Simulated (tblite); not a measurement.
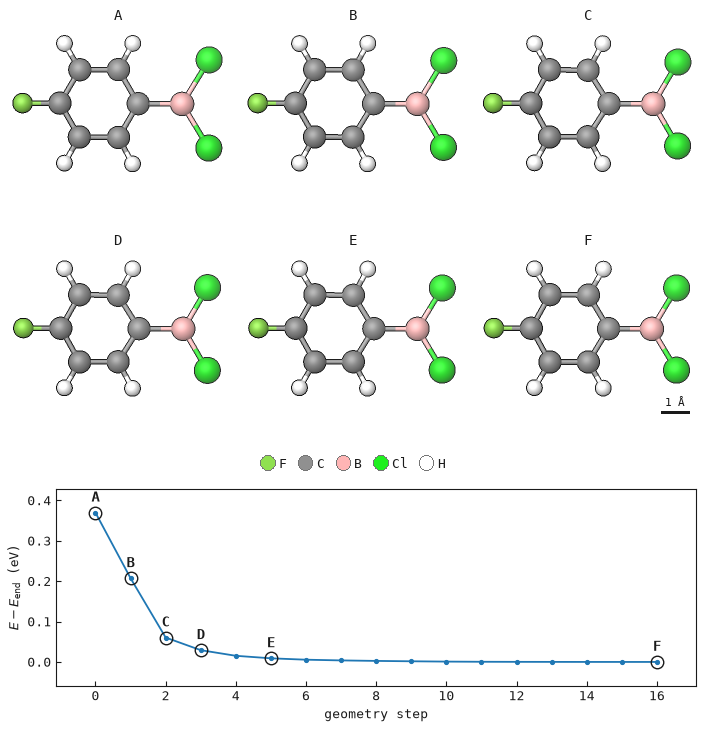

Frames of a relaxation of C6H4BCl2F, marked on the history of the run. The picture is a ball-and-stick view, seen face on.

Theory: tblite, GFN2-xTB geometry optimisation, gas phase. 

Question: Describe the path.

Answer: The largest move after the best rigid fit is that of a Cl atom, 0.14 Å. Largest moves by element: Cl 0.14 Å, C 0.05 Å, F 0.05 Å, H 0.04 Å, B 0.01 Å. Near-neighbour distances that change, for instance: B–Cl 1.859 → 1.721 Å, C–C 1.408 → 1.380 Å, B–C 1.578 → 1.559 Å, C–H 1.091 → 1.078 Å. Among the angles between lasting bonds that change: C–C–H 121.6° → 119.0°, C–C–C 121.2° → 118.7°, C–C–C 119.4° → 121.8°. The energy falls by 0.370 eV in 16 geometry steps. Cost: 0.11 s on 1 thread of Arm Neoverse V2 (shared host). From step 0 to 1: Cl atoms move most (0.03 Å), energy −0.162 eV. From step 1 to 2: Cl atoms move most (0.06 Å), energy −0.147 eV. From step 2 to 3: a Cl atom moves most (0.02 Å), energy −0.031 eV. From step 3 to 5: the B atom moves most (0.03 Å), energy −0.020 eV. From step 5 to 16: Cl and H atoms move most (0.03 Å), energy −0.009 eV.
